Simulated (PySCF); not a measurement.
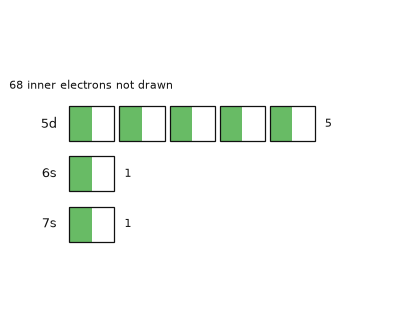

Figure 1. The outer shells of the nominal configuration: a box for each of the 2l + 1 orbitals, shaded by the share of the shell that is filled, with the electron count at the right.

## Atomic calculation for Os⁺

System: Os⁺, configuration 1s2 2s2 2p6 3s2 3p6 3d10 4s2 4p6 4d10 4f14 5s2 5p6 5d5 6s1 7s1, multiplicity 8.
Method: unrestricted CAM-B3LYP, def2-QZVPPD with ECP60, scalar-relativistic core potential (PySCF).

## Input file
```python
from pyscf import gto, scf, dft, mp, cc
import basis_set_exchange as bse
txt = bse.get_basis("def2-QZVPPD", elements=["Os"], fmt="nwchem", header=False)
cut = txt.index("\nECP")
mol = gto.M(atom="Os 0 0 0", charge=1, spin=7, symmetry="D2h",
            basis=gto.basis.parse(txt[:cut]),
            ecp={"Os": gto.basis.parse_ecp(txt[cut:])})
mf = dft.UKS(mol, xc="CAMB3LYP")
mf.irrep_nelec = {'Ag': (5, 1), 'B1g': (1, 0), 'B2g': (1, 0), 'B3g': (1, 0), 'B1u': (1, 1), 'B2u': (1, 1), 'B3u': (1, 1)}
mf.kernel()
```

The script is an equivalent of what the driver set up; the driver started from orbitals of its own, so the log can be shorter than this script's would be, and it computed the properties (radii, ⟨L²⟩, response) afterwards. It held the occupations shell by shell, which the script's counts by irreducible representation don't always enforce.

Launched within a batch (the task file carries these settings):
```bash
OMP_NUM_THREADS=1 python <driver script> TASK.json OUT
```

## Log (extracts)
```
damping factor = 0
level_shift factor = 0
DIIS = <class 'pyscf.scf.diis.CDIIS'>
diis_start_cycle = 1
diis_space = 10
diis_damp = 0
SCF conv_tol = 1e-09
SCF conv_tol_grad = None
number electrons alpha = 11  beta = 4
XC functionals = CAMB3LYP
    T. Yanai, D. P. Tew, and N. C. Handy.,  Chem. Phys. Lett. 393, 51 (2004)
cycle= 1 E= -89.8034639177738  delta_E= -0.00369  |g|= 0.00942  |ddm|= 0.86
cycle= 2 E= -89.8035334343786  delta_E= -6.95e-05  |g|= 0.00236  |ddm|= 0.233
cycle= 3 E= -89.8035368320488  delta_E= -3.4e-06  |g|= 0.000723  |ddm|= 0.0697
cycle= 4 E= -89.8035371215061  delta_E= -2.89e-07  |g|= 5.48e-05  |ddm|= 0.0156
cycle= 5 E= -89.8035371291611  delta_E= -7.65e-09  |g|= 2.79e-06  |ddm|= 0.00495
cycle= 6 E= -89.8035371291737  delta_E= -1.26e-11  |g|= 1.1e-07  |ddm|= 0.000184
converged SCF energy = -89.8035371291737  <S^2> = 15.750278  2S+1 = 8.0000695
```

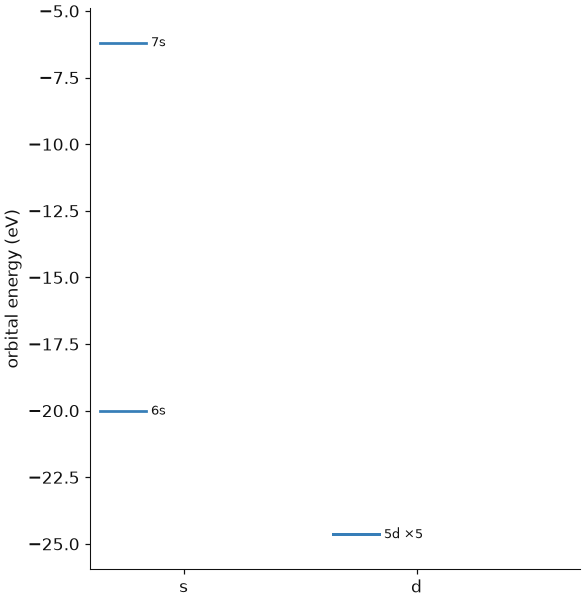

Figure 2. Orbital energies of the mean field, from the top down to −24.6 eV, by angular momentum, α spin at the left of each column and β at the right; ×n counts the orbitals under one label. Empty levels that the record names by l alone aren't drawn. The highest filled orbital is 7s α at −6.20 eV, the lowest empty one d β at −14.7 eV.

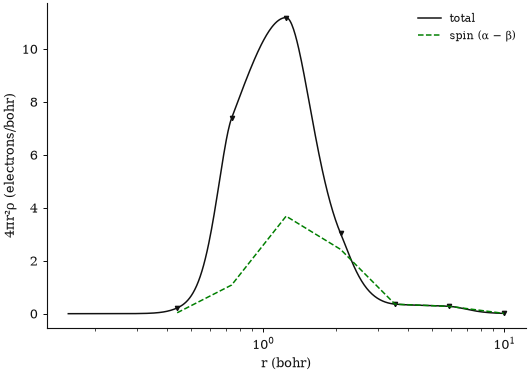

Figure 3. Spherically averaged radial density 4πr²ρ of the mean field (valence electrons alone, under a core potential) and its spin part; markers are the stored points, which are sparse, and the line is a monotone interpolation between them. The largest stored value is 11.2 electrons/bohr at r = 1.2 bohr. Root-mean-square radii of the shells: 5s 1.08, 5p 1.26, 5d 1.78, 6s 2.72, 7s 6.07 bohr.

## Results in brief

```tsv
quantity	value
outcome	converged
total energy (valence electrons, under a core potential)	−89.803537 hartree
⟨S²⟩	15.750
SCF iterations	6
hardware	1 thread of Arm Neoverse V2, 23 GiB of memory available, shared host
wall time	2.2 s
```

## Notes

The driver held the occupations shell by shell, and empty p levels lie below the filled 7s. This is not the ground configuration of the species.
